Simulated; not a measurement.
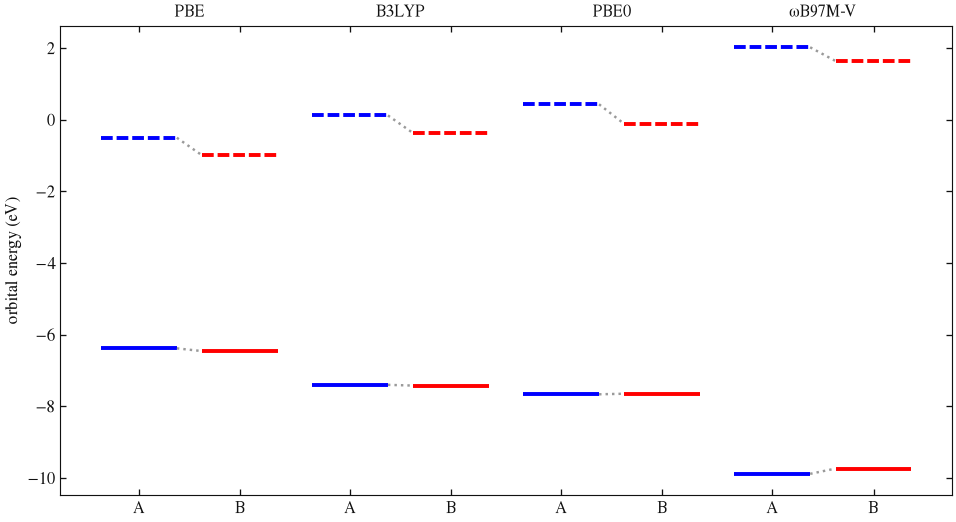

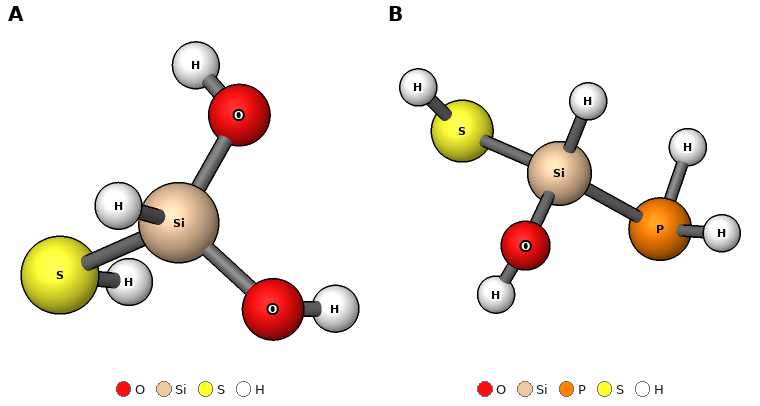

One change: A, SiH₄SO₂ (SMILES O[SiH](O)S), becomes B, SiPH₅SO (SMILES O[Si@@H](P)S). OH on Si is replaced by PH₂. HOMO (solid) and LUMO (dashed) computed in def2-TZVPP at PBE0-D4/def2-TZVP geometries, both minima by their frequencies, gas phase. Empty levels above zero depend strongly on the basis.

> What does the change do to HOMO and LUMO?

PBE: the HOMO falls by 0.08 eV, the LUMO falls by 0.49 eV, and the separation goes from 5.88 to 5.46 eV. B3LYP: the HOMO falls by 0.02 eV, the LUMO falls by 0.50 eV, and the separation goes from 7.52 to 7.04 eV. PBE0: the HOMO rises by 0.02 eV, the LUMO falls by 0.55 eV, and the separation goes from 8.10 to 7.53 eV. ωB97M-V: the HOMO rises by 0.15 eV, the LUMO falls by 0.38 eV, and the separation goes from 11.91 to 11.38 eV.

> Do the functionals agree on the effect?

Not on every direction; the HOMO shift lies between −0.08 and 0.15 eV and the LUMO shift between −0.55 and −0.38 eV, while the separations themselves differ by up to 6.0 eV between functionals.
